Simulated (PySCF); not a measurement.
## Excited-state calculation, with input and output: C5H3F3O

- system: C5H3F3O
- method: TDDFT HF/def2-SVPD, vertical, gas phase, core orbitals frozen in the response (PySCF 2.14.0)

The geometry comes from this level: GFN2-xTB. It belongs to a series of runs on one base structure; here: HF/def2-SVPD; 25 states; level_shift 0.1; conv 1e-11.

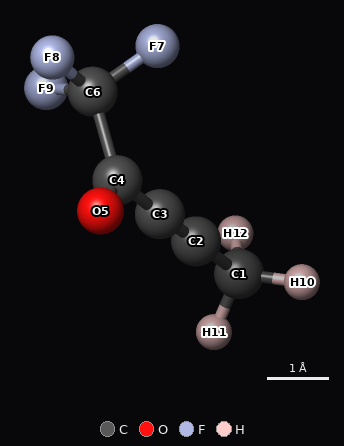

**Figure 1.** The structure (ball-and-stick view, seen at a tilt; atoms are numbered from 1 in the order of the input). Bond lengths as drawn: C–C 1.21 to 1.56 Å, C–F 1.33 to 1.34 Å, C–H 1.09 Å and C–O 1.20 Å.

**Input**
```
{"job": {"kind": "uv", "xc": "HF", "basis": "def2-SVPD", "nstates": 25, "ntriplets": 0, "tda": false, "scf": {"level_shift": 0.1, "conv": 1e-11}}, "charge": 0, "multiplicity": 1}
C     -2.572491    -0.305606    -0.215923
C     -1.182557     0.001731    -0.374765
C     -0.012256     0.263632    -0.514086
C      1.366661     0.560053    -0.641130
O      1.932426     1.068312    -1.568124
C      2.143915     0.128797     0.646815
F      1.668455     0.763393     1.731091
F      3.446306     0.387288     0.569103
F      2.004459    -1.187062     0.877693
H     -3.138317     0.621297    -0.123574
H     -2.930833    -0.848250    -1.090133
H     -2.724571    -0.910140     0.677008
```

The first line tells a small driver script what to run in PySCF; the rest is the geometry in Å.

Hardware: 1 CPU thread, shared host.

Launch command:
```bash
OMP_NUM_THREADS=1 python <driver script> task.json out
```

**The program's output**
```
final grid: 118176 points
cycle   1  E = -563.4256879042  dE =  2.170e+00  |g| = 1.243e+00  |ddm| = 6.286e+00
cycle   2  E = -563.6698585145  dE = -2.442e-01  |g| = 7.839e-01  |ddm| = 3.459e+00
cycle   3  E = -563.7774789094  dE = -1.076e-01  |g| = 1.041e-01  |ddm| = 1.355e+00
cycle   4  E = -563.7816285899  dE = -4.150e-03  |g| = 4.757e-02  |ddm| = 4.353e-01
cycle   5  E = -563.7826061725  dE = -9.776e-04  |g| = 1.617e-02  |ddm| = 1.861e-01
cycle   6  E = -563.7827778890  dE = -1.717e-04  |g| = 7.921e-03  |ddm| = 6.202e-02
cycle   7  E = -563.7828392694  dE = -6.138e-05  |g| = 3.396e-03  |ddm| = 4.438e-02
cycle   8  E = -563.7828514233  dE = -1.215e-05  |g| = 1.503e-03  |ddm| = 1.658e-02
cycle   9  E = -563.7828544612  dE = -3.038e-06  |g| = 7.934e-04  |ddm| = 6.578e-03
cycle  10  E = -563.7828555315  dE = -1.070e-06  |g| = 3.995e-04  |ddm| = 3.847e-03
cycle  11  E = -563.7828558109  dE = -2.793e-07  |g| = 1.887e-04  |ddm| = 1.834e-03
cycle  12  E = -563.7828558786  dE = -6.769e-08  |g| = 9.994e-05  |ddm| = 9.935e-04
cycle  13  E = -563.7828558911  dE = -1.247e-08  |g| = 3.367e-05  |ddm| = 5.068e-04
cycle  14  E = -563.7828558923  dE = -1.284e-09  |g| = 1.431e-05  |ddm| = 1.746e-04
cycle  15  E = -563.7828558925  dE = -1.465e-10  |g| = 5.030e-06  |ddm| = 5.948e-05
cycle  16  E = -563.7828558925  dE = -1.444e-11  |g| = 1.810e-06  |ddm| = 2.013e-05
cycle  17  E = -563.7828558925  dE = -1.705e-12  |g| = 7.815e-07  |ddm| = 1.039e-05
level shift removed, Fock matrix diagonalised once more
converged SCF energy = -563.7828558925

Static polarisability (au): isotropic 61.515, principal 43.978 51.781 88.787

Singlet excitations
state   eV       nm        f      main configurations
  1   4.6804    264.9   0.00037   H-2->L 0.70, H-1->L 0.16
  2   5.0007    247.9   0.00002   H-1->L 0.71, H-2->L 0.15
  3   5.8034    213.6   0.11096   H->L 0.68, H-1->L+6 0.10
  4   6.6121    187.5   0.00015   H->L+6 0.40, H->L+8 0.13, H->L+3 0.12
  5   8.6797    142.8   0.10682   H-1->L+1 0.77
  6   8.7478    141.7   0.02331   H->L+1 0.78, H->L+4 0.09
  7   8.8364    140.3   0.82311   H->L 0.19, H-1->L+6 0.18, H-3->L 0.17
  8   9.6643    128.3   0.00029   H-6->L 0.29, H-11->L 0.22, H-1->L+17 0.10
  9  10.1583    122.1   0.28415   H-3->L 0.54, H-1->L+2 0.11
 10  10.3521    119.8   0.03197   H->L+2 0.62, H->L+1 0.08
 11  10.4604    118.5   0.14227   H-1->L+2 0.48, H-1->L+4 0.10, H-3->L 0.09
 12  10.4798    118.3   0.00062   H-2->L+2 0.37, H-2->L+3 0.15, H-2->L+1 0.13
 13  10.6036    116.9   0.00273   H-1->L+7 0.18, H-1->L+17 0.17, H-11->L 0.15
 14  11.0044    112.7   0.09446   H-1->L+3 0.35, H-1->L+4 0.13, H-1->L+8 0.11
 15  11.0711    112.0   0.02285   H->L+3 0.41, H->L+4 0.14, H->L+8 0.11
 16  11.3384    109.3   0.09708   H->L+4 0.24, H->L+6 0.09, H->L+8 0.08
 17  11.3799    109.0   0.11992   H->L+7 0.17, H-6->L 0.17
 18  11.3988    108.8   0.07751   H->L+4 0.17, H->L+7 0.14, H-6->L 0.10
 19  11.5457    107.4   0.01342   H-1->L+4 0.22, H->L+5 0.12, H-1->L+10 0.09
 20  11.5922    107.0   0.03398   H-1->L+5 0.33, H->L+5 0.15, H-1->L+7 0.10
 21  11.6082    106.8   0.02871   H-1->L+5 0.22, H->L+5 0.19, H-2->L+6 0.14
 22  11.7091    105.9   0.12606   H->L+5 0.15, H-1->L+4 0.13, H-1->L+6 0.11
 23  11.8960    104.2   0.00743   H->L+10 0.21, H->L+12 0.21, H->L+6 0.12
 24  12.0844    102.6   0.04097   H-1->L+12 0.24, H-1->L+10 0.23, H-1->L+14 0.14
 25  12.1133    102.4   0.00171   H-1->L+17 0.20, H-1->L+13 0.12, H-1->L+7 0.11
```

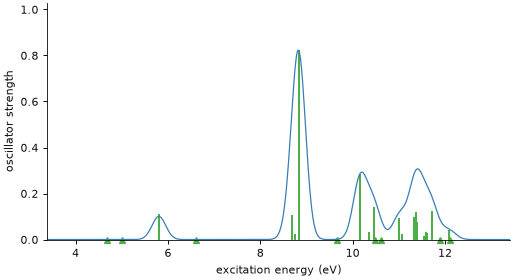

**Figure 2.** Computed excitations as sticks (degenerate states added up, dark ones marked on the axis), with a Gaussian envelope of 0.35 eV full width at half maximum, scaled to the tallest. Of the 25 states the lowest lies at 4.68 eV (f = 0.000); the strongest line is at 8.84 eV, or 140 nm (f = 0.823).

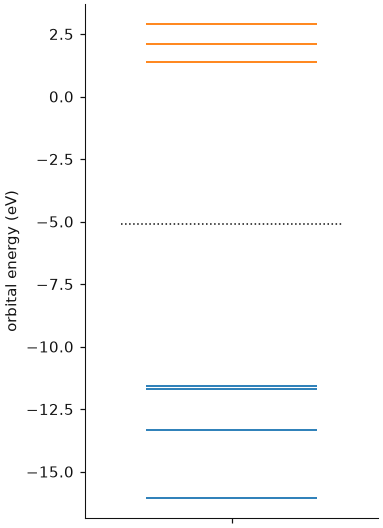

**Figure 3.** Orbital energies near the frontier; the dotted line parts filled from empty levels, and levels within 0.02 eV of each other stand side by side. Highest filled −11.58 eV, lowest empty 1.39 eV, 12.97 eV apart.

**Summary**

| quantity | value |
| --- | --- |
| outcome | converged |
| total energy | −563.782856 hartree |
| HOMO | −11.58 eV |
| LUMO | 1.39 eV |
| dipole moment | 4.88 D |
| mean polarisability | 61.52 a.u. |
| lowest excitation | 4.68 eV |
| wall time | 17 s |
| peak memory | 1.2 GiB |

**Notes**

Settings chosen away from the usual ones: HF/def2-SVPD; 25 states; level_shift 0.1; conv 1e-11.
